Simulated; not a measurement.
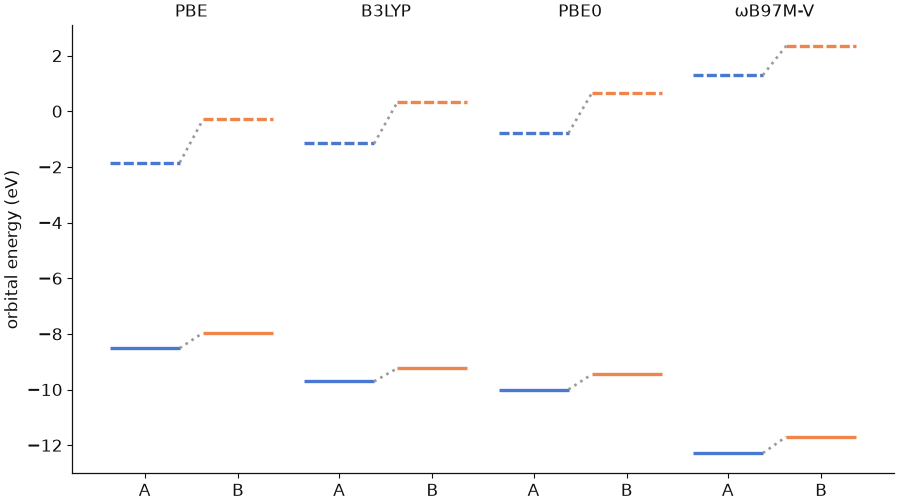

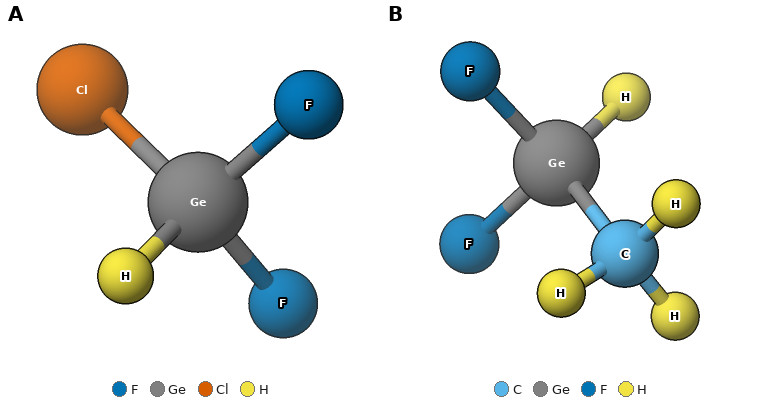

One change: A, GeHClF₂ (SMILES [F][GeH]([F])[Cl]), becomes B, CH₄F₂Ge (SMILES [CH3][GeH]([F])[F]). Cl on Ge is replaced by CH₃. HOMO (solid) and LUMO (dashed) computed in def2-TZVPP at PBE0-D4/def2-TZVP geometries, both minima by their frequencies, gas phase. Empty levels above zero depend strongly on the basis.

What does the change do to HOMO and LUMO?

Answer. PBE: the HOMO rises by 0.55 eV, the LUMO rises by 1.55 eV, and the separation goes from 6.67 to 7.67 eV. B3LYP: the HOMO rises by 0.48 eV, the LUMO rises by 1.49 eV, and the separation goes from 8.55 to 9.57 eV. PBE0: the HOMO rises by 0.54 eV, the LUMO rises by 1.44 eV, and the separation goes from 9.22 to 10.11 eV. ωB97M-V: the HOMO rises by 0.59 eV, the LUMO rises by 1.05 eV, and the separation goes from 13.58 to 14.05 eV.

Do the functionals agree on the effect?

Answer. They agree on the direction for both levels; the HOMO shift lies between 0.48 and 0.59 eV and the LUMO shift between 1.05 and 1.55 eV, while the separations themselves differ by up to 6.9 eV between functionals.
